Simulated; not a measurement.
CaYGa2Sn2H2: molecular dynamics (part 1 of 3)

The run: molecular dynamics of CaYGa2Sn2H2 (defect cell, 8 atoms in the cell). Method and program: DFT, PBE, plane waves, PAW, Ueff = 6 eV on Y d, no spin polarisation.

The structure is a cell with a generated defect.

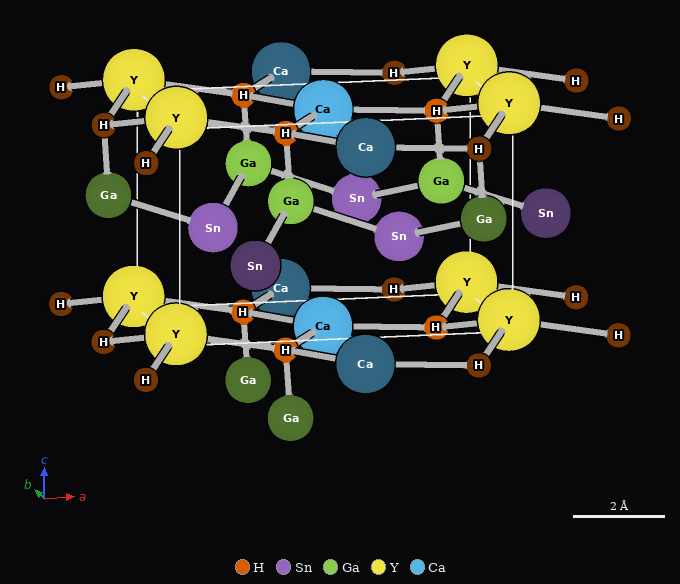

Figure 1. The starting structure (ball-and-stick view of the cell of the calculation, seen slightly off an axis; neighbours outside the cell are drawn fainter).

### Input
```yaml
crystal:
  lattice:
    - [6.538363, 3.774045, -0.002032]
    - [-2.170154, 3.757936, -0.013755]
    - [0.00664, -0.01416, 4.901931]
  atoms:
    - { symbol: H, position: [0.324366, 0.045564, 0.952967] }
    - { symbol: H, position: [0.830876, 0.464532, 0.948364] }
    - { symbol: Sn, position: [0.167489, 0.530789, 0.442024] }
    - { symbol: Sn, position: [0.657329, 0.986429, 0.463783] }
    - { symbol: Ga, position: [0.333766, 0.00106, 0.644128] }
    - { symbol: Ga, position: [0.851776, 0.518207, 0.614503] }
    - { symbol: "Y", position: [0.992656, 0.027207, 0.048536] }
    - { symbol: Ca, position: [0.494657, 0.499288, 0.971359] }
kpoints:
  mp_grid: { grid: [2, 3, 3] }
magnetization:
  spin_polarized: false
scf:
  occupations: { method: fermi_dirac, width: 0.05 }
hamiltonian:
  pseudopotentials: { kind: paw }
  xc: pbe
  hubbard: { sites: [{ species: "Y", l: d, u_eff: 6.0 }], double_counting: fll }
basis:
  ecutwfc: 420
md:
  timestep: 0.5
  n_steps: 40
  ensemble: npt_langevin
  temperature: 100.0
  initial_velocities: maxwell_boltzmann
  seed: 144810
  pressure: 0.0
```

Machine: 2 threads of Arm Neoverse N1, 98 GiB of memory available, shared host.

Launched with:
```bash
dft run input.yaml --threads 2 --pin off --max-ram 2560MiB --backend cpu --events-out ev --progress --plain --runs-dir out
```

### What the program printed
```
Warning: md: disabling space-group detection — thermal motion breaks the input geometry's symmetry, so no spatial operation reduces the k-mesh or symmetrises the density; time reversal is kept, so that k and −k are solved as one point where they differ and the mesh holds both, and exact exchange and, on two spinor components, a DFT+U term hold to it where the run has them: on two components no moment then forms, and a state that bears one, which a typed moment (crystal.atoms[].spin; refused beside efield: under a hybrid functional) reaches, can lie lower, under hf by electronvolts; crystal.symmetry.detect: false (a key that needs symmetry detection or time reversal refuses this as the deck is read) with time_reversal: false beside it drops time reversal too
H: projections on atomic orbitals take those of the free atom 1s1, of charge +0.00 (hamiltonian.pseudopotentials.projection_atoms); the dataset's partial waves leave at most 1.2e-11 of an orbital's norm unspanned inside its sphere
Sn: projections on atomic orbitals take those of the free atom [Kr] 4d10 5s2 5p2, of charge +0.00 (hamiltonian.pseudopotentials.projection_atoms); the dataset's partial waves leave at most 5.0e-6 of an orbital's norm unspanned inside its sphere
Ga: projections on atomic orbitals take those of the free atom [Ar] 3d10 4s2 4p1, of charge +0.00 (hamiltonian.pseudopotentials.projection_atoms); the dataset's partial waves leave at most 1.1e-6 of an orbital's norm unspanned inside its sphere
Y: projections on atomic orbitals take those of the free atom [Ar 3d10] 4s2 4p6 4d1 5s2, of charge +0.00 (hamiltonian.pseudopotentials.projection_atoms); the dataset's partial waves leave at most 3.7e-6 of an orbital's norm unspanned inside its sphere
Ca: projections on atomic orbitals take those of the free atom [Ne] 3s2 3p6 4s2, of charge +0.00 (hamiltonian.pseudopotentials.projection_atoms); the dataset's partial waves leave at most 2.9e-7 of an orbital's norm unspanned inside its sphere
Engine: dft, aarch64-unknown-linux-gnu
Pseudopotentials: kind: paw
Pseudopotential: H, paw, valence charge 1, recommended cutoff 420 eV (normal), H.paw
Pseudopotential: Sn, paw, valence charge 14, recommended cutoff 420 eV (normal), Sn.paw
Pseudopotential: Ga, paw, valence charge 13, recommended cutoff 420 eV (normal), Ga.paw
Pseudopotential: Y, paw, valence charge 11, recommended cutoff 420 eV (normal), Y.paw
Pseudopotential: Ca, paw, valence charge 10, recommended cutoff 420 eV (normal), Ca.paw
Functional definition: PBE
  parameter kappa = 0.804
  parameter beta = 0.06672455060314922
  exchange = pbe_x(kappa = kappa, mu = beta*pi^2/3)
  correlation = pbe_c(beta = beta)
Crystal: 8 atoms, lattice volume = 160.591 Å³
Basis set: ecut = 420 eV (smoothed over ±3.0 %; plane waves to 437.0 eV, density to 1747.9 eV), 3319 PW (Γ), exchange–correlation on 108×60×72 points (8 copies of the dense FFT grid, shifted against one another)
Bands: 47, of which v1, the nominal top of the filled ones, is band 39 counted from 1 (38 counted from 0)
Symmetry: 1 space group operations
k-points: 10 of 18 (time reversal used)
Non-local potential: H, projectors of the file, l = 0: 2, l = 1: 1
Non-local potential: Sn, projectors of the file, l = 0: 2, l = 1: 2, l = 2: 2, l = 3: 2
Non-local potential: Ga, projectors of the file, l = 0: 2, l = 1: 2, l = 2: 3, l = 3: 1
Non-local potential: Y, projectors of the file, l = 0: 3, l = 1: 2, l = 2: 2, l = 3: 1
Non-local potential: Ca, projectors of the file, l = 0: 3, l = 1: 2, l = 2: 2
PAW form: soft (Blöchl's): semilocal exchange-correlation on the pseudo side does not see the compensation charge
PAW one-centre angular grid: H, 110 points (default); XC on 64 Gauss nodes
PAW one-centre angular grid: Sn, 590 points (default); XC on 64 Gauss nodes
PAW one-centre angular grid: Ga, 590 points (default); XC on 64 Gauss nodes
PAW one-centre angular grid: Y, 590 points (default); XC on 64 Gauss nodes
PAW one-centre angular grid: Ca, 110 points (default); XC on 64 Gauss nodes
Initial density: superposition of atomic densities (chi_scale 0.1, normalization cell, long waves of neutral atoms under a Hubbard term (reshape's long-wave potential 0.01 eV rms, cloud 3.29 Å wide))
Initial wavefunctions: pseudopotential atomic-orbital guess
Functional: x = pbe(κ = 0.804, μ = 0.2195149727645171), c = pbe(β = 0.06672455060314922)
SCF iter   1: F=—  HF=-25311.573598 eV  |F-HF|=—  |Δ(HF+E_count)|=         —  Δρ=5.38e-2  dr2=1.12e1  ethr=3.10e-3  ⟨swp⟩=10.9  Hψ=2298  notcnv=0
preconditioner: auto → Resta (q_TF=auto, 2.414 Å⁻¹)  ε∞=3.6  [insulator: Δε(μ)=0.192 eV  Ē_g=14.289 eV  σ=0.050 eV  W_gap=0.72  n_scr=36 (ndim 8)  ℏωp=22.9 eV  f_vac=0.000  D(μ)=3.31/eV (n_scr^D=18)  ε∞_Penn≈3.6]
SCF iter   2: F=—  HF=-25309.334008 eV  |F-HF|=—  |Δ(HF+E_count)|=    2.24e0  Δρ=2.20e-2  dr2=1.04e0  ethr=3.10e-3  ⟨swp⟩=5.2  Hψ=1158  notcnv=0
SCF iter   3: F=—  HF=-25309.157787 eV  |F-HF|=—  |Δ(HF+E_count)|=   1.76e-1  Δρ=1.12e-2  dr2=1.88e-1  ethr=1.35e-3  ⟨swp⟩=4.6  Hψ=743  notcnv=0  defer=1
SCF iter   4: F=—  HF=-25309.172447 eV  |F-HF|=—  |Δ(HF+E_count)|=   1.47e-2  Δρ=4.23e-3  dr2=1.81e-2  ethr=2.44e-4  ⟨swp⟩=3.9  Hψ=900  notcnv=0  defer=10
SCF iter   5: F=—  HF=-25309.171179 eV  |F-HF|=—  |Δ(HF+E_count)|=   1.27e-3  Δρ=1.54e-3  dr2=4.35e-3  ethr=2.36e-5  ⟨swp⟩=2.1  Hψ=749  notcnv=0  defer=10
SCF iter   6: F=—  HF=-25309.172513 eV  |F-HF|=—  |Δ(HF+E_count)|=   1.33e-3  Δρ=6.46e-4  dr2=6.41e-4  ethr=5.65e-6  ⟨swp⟩=2.0  Hψ=837  notcnv=0  defer=10
SCF iter   7: F=—  HF=-25309.172561 eV  |F-HF|=—  |Δ(HF+E_count)|=   4.82e-5  Δρ=2.11e-4  dr2=7.73e-5  ethr=8.32e-7  ⟨swp⟩=2.3  Hψ=737  notcnv=0  defer=10
SCF iter   8: F=—  HF=-25309.172614 eV  |F-HF|=—  |Δ(HF+E_count)|=   5.34e-5  Δρ=8.90e-5  dr2=1.06e-5  ethr=1.00e-7  ⟨swp⟩=2.0  Hψ=807  notcnv=0  defer=10
SCF iter   9: F=—  HF=-25309.172605 eV  |F-HF|=—  |Δ(HF+E_count)|=   9.65e-6  Δρ=3.66e-5  dr2=3.31e-6  ethr=1.38e-8  ⟨swp⟩=2.7  Hψ=910  notcnv=0  defer=10
SCF iter  10: F=—  HF=-25309.172604 eV  |F-HF|=—  |Δ(HF+E_count)|=   1.10e-6  Δρ=1.25e-5  dr2=2.41e-7  ethr=4.30e-9  ⟨swp⟩=2.0  Hψ=801  notcnv=0  defer=10
SCF iter  11: F=-25309.172604 eV  HF=-25309.172604 eV  |F-HF|=1.88e-9  |Δ(HF+E_count)|=   9.63e-8  Δρ=3.61e-6  dr2=2.65e-8  ethr=5.19e-11  ⟨swp⟩=5.3  Hψ=1762  notcnv=0
SCF 1 converged in 11 iterations: F = -25309.172604 eV  dr2 = 2.65e-8
  greatest PAW one-centre occupation: 0.995 electrons in one spin orbital (limit 2), on the Ca atom at site 7 (counted from 0), in its partial waves of l = 0
md step     0: t =     0.00 fs  T =    87.5 K  F+E_penalty+E_count = -25309.17260372 eV  E_kin = 0.090482 eV  conserved = -25309.12588793 eV  P_inst = 5.4656 GPa  V = 160.5906 Å³  selection 1  (11 SCF iters)
Crystal: 8 atoms, lattice volume = 160.613 Å³
Initial density: handed on by an earlier stage of this run
Initial wavefunctions: those handed on with the density
iter 1 solved again at ethr=3.53e-7 eV; its pass at ethr=3.10e-3 eV (dr2=2.72e-4 eV) is discarded
SCF iter   1: F=—  HF=-25309.188179 eV  |F-HF|=—  |Δ(HF+E_count)|=         —  Δρ=5.53e-4  dr2=3.56e-4  ethr=3.53e-7  ⟨swp⟩=2.4  Hψ=2130  notcnv=0
preconditioner: auto → Kerker (q_TF=auto, 2.414 Å⁻¹)  [metal: Δε(μ)=0.057 eV  Ē_g=16.462 eV  σ=0.050 eV  W_gap=0.28  n_scr=36 (ndim 8)  ℏωp=24.0 eV  f_vac=0.000  D(μ)=4.47/eV (n_scr^D=36)]
SCF iter   2: F=—  HF=-25309.188136 eV  |F-HF|=—  |Δ(HF+E_count)|=   4.32e-5  Δρ=3.30e-4  dr2=1.46e-4  ethr=3.53e-7  ⟨swp⟩=1.0  Hψ=470  notcnv=0
SCF iter   3: F=—  HF=-25309.188099 eV  |F-HF|=—  |Δ(HF+E_count)|=   3.67e-5  Δρ=3.60e-5  dr2=2.40e-6  ethr=1.89e-7  ⟨swp⟩=2.0  Hψ=576  notcnv=0
SCF iter   4: F=—  HF=-25309.188092 eV  |F-HF|=—  |Δ(HF+E_count)|=   6.83e-6  Δρ=2.82e-5  dr2=9.37e-7  ethr=3.12e-9  ⟨swp⟩=2.0  Hψ=682  notcnv=0
SCF iter   5: F=—  HF=-25309.188091 eV  |F-HF|=—  |Δ(HF+E_count)|=   8.87e-7  Δρ=7.33e-6  dr2=1.65e-7  ethr=1.22e-9  ⟨swp⟩=2.0  Hψ=677  notcnv=0
SCF iter   6: F=-25309.188091 eV  HF=-25309.188091 eV  |F-HF|=1.17e-8  |Δ(HF+E_count)|=   1.57e-8  Δρ=3.12e-6  dr2=3.11e-8  ethr=5.19e-11  ⟨swp⟩=5.0  Hψ=1722  notcnv=0
SCF 2 converged in 6 iterations: F = -25309.188091 eV  dr2 = 3.11e-8
md step     1: t =     0.50 fs  T =   112.9 K  F+E_penalty+E_count = -25309.18809117 eV  E_kin = 0.116781 eV  conserved = -25309.12600222 eV  P_inst = 5.4216 GPa  V = 160.6132 Å³  selection 1  (6 SCF iters)
[... from here on the SCF iterations and repeated set-up lines of each step are left out, up to the last step ...]
SCF 3 converged in 7 iterations: F = -25309.214107 eV  dr2 = 5.73e-9
md step     2: t =     1.00 fs  T =   129.3 K  F+E_penalty+E_count = -25309.21410738 eV  E_kin = 0.133668 eV  conserved = -25309.12615888 eV  P_inst = 5.3235 GPa  V = 160.6755 Å³  selection 1  (7 SCF iters)
SCF 4 converged in 7 iterations: F = -25309.247603 eV  dr2 = 5.67e-9
md step     3: t =     1.50 fs  T =   163.9 K  F+E_penalty+E_count = -25309.24760273 eV  E_kin = 0.169513 eV  conserved = -25309.12636885 eV  P_inst = 5.1983 GPa  V = 160.7758 Å³  selection 1  (7 SCF iters)
SCF 5 converged in 7 iterations: F = -25309.285896 eV  dr2 = 8.64e-9
md step     4: t =     2.00 fs  T =   203.2 K  F+E_penalty+E_count = -25309.28589593 eV  E_kin = 0.210146 eV  conserved = -25309.12659372 eV  P_inst = 5.0408 GPa  V = 160.9177 Å³  selection 1  (7 SCF iters)
SCF 6 converged in 4 iterations: F = -25309.324866 eV  dr2 = 1.99e-8
md step     5: t =     2.50 fs  T =   232.0 K  F+E_penalty+E_count = -25309.32486589 eV  E_kin = 0.239894 eV  conserved = -25309.12671700 eV  P_inst = 4.8532 GPa  V = 161.0973 Å³  selection 1  (4 SCF iters)
SCF 7 converged in 4 iterations: F = -25309.361449 eV  dr2 = 3.14e-8
md step     6: t =     3.00 fs  T =   258.4 K  F+E_penalty+E_count = -25309.36144883 eV  E_kin = 0.267254 eV  conserved = -25309.12682078 eV  P_inst = 4.6519 GPa  V = 161.3090 Å³  selection 1  (4 SCF iters)
SCF 8 converged in 4 iterations: F = -25309.394251 eV  dr2 = 1.32e-8
md step     7: t =     3.50 fs  T =   291.9 K  F+E_penalty+E_count = -25309.39425092 eV  E_kin = 0.301856 eV  conserved = -25309.12690551 eV  P_inst = 4.4477 GPa  V = 161.5488 Å³  selection 1  (4 SCF iters)
SCF 9 converged in 4 iterations: F = -25309.421928 eV  dr2 = 1.76e-8
md step     8: t =     4.00 fs  T =   308.2 K  F+E_penalty+E_count = -25309.42192838 eV  E_kin = 0.318660 eV  conserved = -25309.12690080 eV  P_inst = 4.2295 GPa  V = 161.8143 Å³  selection 1  (4 SCF iters)
SCF 10 converged in 3 iterations: F = -25309.444062 eV  dr2 = 3.89e-8
md step     9: t =     4.50 fs  T =   321.7 K  F+E_penalty+E_count = -25309.44406190 eV  E_kin = 0.332675 eV  conserved = -25309.12685988 eV  P_inst = 4.0076 GPa  V = 162.1166 Å³  selection 1  (3 SCF iters)
SCF 11 converged in 7 iterations: F = -25309.460974 eV  dr2 = 4.81e-9
md step    10: t =     5.00 fs  T =   332.6 K  F+E_penalty+E_count = -25309.46097427 eV  E_kin = 0.343974 eV  conserved = -25309.12682932 eV  P_inst = 3.7820 GPa  V = 162.4594 Å³  selection 1  (7 SCF iters)
SCF 12 converged in 4 iterations: F = -25309.472932 eV  dr2 = 2.89e-9
md step    11: t =     5.50 fs  T =   317.7 K  F+E_penalty+E_count = -25309.47293222 eV  E_kin = 0.328553 eV  conserved = -25309.12674616 eV  P_inst = 3.5409 GPa  V = 162.8358 Å³  selection 1  (4 SCF iters)
SCF 13 converged in 4 iterations: F = -25309.480577 eV  dr2 = 1.19e-8
md step    12: t =     6.00 fs  T =   315.7 K  F+E_penalty+E_count = -25309.48057703 eV  E_kin = 0.326454 eV  conserved = -25309.12668919 eV  P_inst = 3.3116 GPa  V = 163.2447 Å³  selection 1  (4 SCF iters)
SCF 14 converged in 4 iterations: F = -25309.484454 eV  dr2 = 2.55e-8
md step    13: t =     6.50 fs  T =   304.1 K  F+E_penalty+E_count = -25309.48445400 eV  E_kin = 0.314437 eV  conserved = -25309.12662854 eV  P_inst = 3.0796 GPa  V = 163.6798 Å³  selection 1  (4 SCF iters)
SCF 15 converged in 5 iterations: F = -25309.485249 eV  dr2 = 1.03e-8
md step    14: t =     7.00 fs  T =   308.7 K  F+E_penalty+E_count = -25309.48524909 eV  E_kin = 0.319183 eV  conserved = -25309.12659906 eV  P_inst = 2.8616 GPa  V = 164.1348 Å³  selection 1  (5 SCF iters)
SCF 16 converged in 4 iterations: F = -25309.483669 eV  dr2 = 2.35e-8
md step    15: t =     7.50 fs  T =   293.9 K  F+E_penalty+E_count = -25309.48366855 eV  E_kin = 0.303900 eV  conserved = -25309.12655423 eV  P_inst = 2.6319 GPa  V = 164.6121 Å³  selection 1  (4 SCF iters)
SCF 17 converged in 4 iterations: F = -25309.480327 eV  dr2 = 1.82e-8
md step    16: t =     8.00 fs  T =   270.0 K  F+E_penalty+E_count = -25309.48032724 eV  E_kin = 0.279161 eV  conserved = -25309.12650675 eV  P_inst = 2.4005 GPa  V = 165.1065 Å³  selection 1  (4 SCF iters)
SCF 18 converged in 4 iterations: F = -25309.475675 eV  dr2 = 1.39e-8
md step    17: t =     8.50 fs  T =   253.6 K  F+E_penalty+E_count = -25309.47567483 eV  E_kin = 0.262232 eV  conserved = -25309.12648036 eV  P_inst = 2.1780 GPa  V = 165.6175 Å³  selection 1  (4 SCF iters)
SCF 19 converged in 5 iterations: F = -25309.470333 eV  dr2 = 1.99e-8
md step    18: t =     9.00 fs  T =   231.8 K  F+E_penalty+E_count = -25309.47033251 eV  E_kin = 0.239665 eV  conserved = -25309.12645854 eV  P_inst = 1.9514 GPa  V = 166.1566 Å³  selection 1  (5 SCF iters)
SCF 20 converged in 4 iterations: F = -25309.464810 eV  dr2 = 1.87e-8
md step    19: t =     9.50 fs  T =   215.5 K  F+E_penalty+E_count = -25309.46480999 eV  E_kin = 0.222839 eV  conserved = -25309.12644010 eV  P_inst = 1.7293 GPa  V = 166.7195 Å³  selection 1  (4 SCF iters)
SCF 21 converged in 7 iterations: F = -25309.458971 eV  dr2 = 1.02e-8
md step    20: t =    10.00 fs  T =   210.6 K  F+E_penalty+E_count = -25309.45897050 eV  E_kin = 0.217763 eV  conserved = -25309.12643017 eV  P_inst = 1.5183 GPa  V = 167.2940 Å³  selection 1  (7 SCF iters)
SCF 22 converged in 3 iterations: F = -25309.452900 eV  dr2 = 1.91e-8
md step    21: t =    10.50 fs  T =   194.7 K  F+E_penalty+E_count = -25309.45289954 eV  E_kin = 0.201289 eV  conserved = -25309.12641600 eV  P_inst = 1.3035 GPa  V = 167.8786 Å³  selection 1  (3 SCF iters)
SCF 23 converged in 10 iterations: F = -25309.446983 eV  dr2 = 1.39e-8
md step    22: t =    11.00 fs  T =   179.8 K  F+E_penalty+E_count = -25309.44698296 eV  E_kin = 0.185950 eV  conserved = -25309.12640819 eV  P_inst = 1.0914 GPa  V = 168.4807 Å³  selection 2  (10 SCF iters)
SCF 24 converged in 7 iterations: F = -25309.441163 eV  dr2 = 7.45e-9
md step    23: t =    11.50 fs  T =   171.3 K  F+E_penalty+E_count = -25309.44116297 eV  E_kin = 0.177101 eV  conserved = -25309.12639741 eV  P_inst = 0.8873 GPa  V = 169.0923 Å³  selection 2  (7 SCF iters)
SCF 25 converged in 6 iterations: F = -25309.435440 eV  dr2 = 7.43e-9
md step    24: t =    12.00 fs  T =   168.1 K  F+E_penalty+E_count = -25309.43543952 eV  E_kin = 0.173810 eV  conserved = -25309.12639797 eV  P_inst = 0.6901 GPa  V = 169.7128 Å³  selection 2  (6 SCF iters)
SCF 26 converged in 4 iterations: F = -25309.430028 eV  dr2 = 1.77e-8
md step    25: t =    12.50 fs  T =   165.4 K  F+E_penalty+E_count = -25309.43002772 eV  E_kin = 0.171033 eV  conserved = -25309.12639590 eV  P_inst = 0.4943 GPa  V = 170.3464 Å³  selection 2  (4 SCF iters)
SCF 27 converged in 4 iterations: F = -25309.425245 eV  dr2 = 2.13e-8
md step    26: t =    13.00 fs  T =   147.5 K  F+E_penalty+E_count = -25309.42524548 eV  E_kin = 0.152552 eV  conserved = -25309.12638406 eV  P_inst = 0.2937 GPa  V = 170.9836 Å³  selection 2  (4 SCF iters)
SCF 28 converged in 4 iterations: F = -25309.421113 eV  dr2 = 3.76e-8
md step    27: t =    13.50 fs  T =   142.7 K  F+E_penalty+E_count = -25309.42111257 eV  E_kin = 0.147603 eV  conserved = -25309.12638004 eV  P_inst = 0.1060 GPa  V = 171.6276 Å³  selection 2  (4 SCF iters)
SCF 29 converged in 5 iterations: F = -25309.417461 eV  dr2 = 2.26e-8
md step    28: t =    14.00 fs  T =   144.1 K  F+E_penalty+E_count = -25309.41746114 eV  E_kin = 0.149033 eV  conserved = -25309.12637928 eV  P_inst = -0.0747 GPa  V = 172.2833 Å³  selection 2  (5 SCF iters)
SCF 30 converged in 4 iterations: F = -25309.414442 eV  dr2 = 2.57e-8
md step    29: t =    14.50 fs  T =   138.1 K  F+E_penalty+E_count = -25309.41444221 eV  E_kin = 0.142761 eV  conserved = -25309.12637482 eV  P_inst = -0.2561 GPa  V = 172.9454 Å³  selection 2  (4 SCF iters)
SCF 31 converged in 7 iterations: F = -25309.411783 eV  dr2 = 7.41e-9
md step    30: t =    15.00 fs  T =   136.8 K  F+E_penalty+E_count = -25309.41178274 eV  E_kin = 0.141463 eV  conserved = -25309.12637700 eV  P_inst = -0.4312 GPa  V = 173.6174 Å³  selection 2  (7 SCF iters)
SCF 32 converged in 3 iterations: F = -25309.409242 eV  dr2 = 2.84e-8
md step    31: t =    15.50 fs  T =   129.4 K  F+E_penalty+E_count = -25309.40924214 eV  E_kin = 0.133778 eV  conserved = -25309.12636812 eV  P_inst = -0.6047 GPa  V = 174.2924 Å³  selection 2  (3 SCF iters)
SCF 33 converged in 5 iterations: F = -25309.407346 eV  dr2 = 2.31e-8
md step    32: t =    16.00 fs  T =   127.7 K  F+E_penalty+E_count = -25309.40734589 eV  E_kin = 0.132004 eV  conserved = -25309.12636468 eV  P_inst = -0.7671 GPa  V = 174.9618 Å³  selection 2  (5 SCF iters)
SCF 34 converged in 5 iterations: F = -25309.406328 eV  dr2 = 3.24e-8
md step    33: t =    16.50 fs  T =   130.2 K  F+E_penalty+E_count = -25309.40632776 eV  E_kin = 0.134645 eV  conserved = -25309.12635739 eV  P_inst = -0.9190 GPa  V = 175.6218 Å³  selection 2  (5 SCF iters)
SCF 35 converged in 5 iterations: F = -25309.406290 eV  dr2 = 2.55e-8
md step    34: t =    17.00 fs  T =   137.6 K  F+E_penalty+E_count = -25309.40629049 eV  E_kin = 0.142262 eV  conserved = -25309.12635981 eV  P_inst = -1.0622 GPa  V = 176.2776 Å³  selection 2  (5 SCF iters)
SCF 36 converged in 4 iterations: F = -25309.406908 eV  dr2 = 9.84e-9
md step    35: t =    17.50 fs  T =   147.7 K  F+E_penalty+E_count = -25309.40690757 eV  E_kin = 0.152709 eV  conserved = -25309.12636146 eV  P_inst = -1.2004 GPa  V = 176.9382 Å³  selection 2  (4 SCF iters)
SCF 37 converged in 4 iterations: F = -25309.407954 eV  dr2 = 2.22e-8
md step    36: t =    18.00 fs  T =   147.7 K  F+E_penalty+E_count = -25309.40795370 eV  E_kin = 0.152689 eV  conserved = -25309.12635504 eV  P_inst = -1.3394 GPa  V = 177.5940 Å³  selection 2  (4 SCF iters)
SCF 38 converged in 5 iterations: F = -25309.409765 eV  dr2 = 1.13e-8
md step    37: t =    18.50 fs  T =   157.1 K  F+E_penalty+E_count = -25309.40976460 eV  E_kin = 0.162435 eV  conserved = -25309.12635384 eV  P_inst = -1.4664 GPa  V = 178.2416 Å³  selection 2  (5 SCF iters)
SCF 39 converged in 5 iterations: F = -25309.412677 eV  dr2 = 3.63e-8
```

Run time: the run behind this (8 atoms in its input) took 5.2 min of wall time on 2 threads of Arm Neoverse N1. The machine was shared, so the time is rough. The program was a development build.
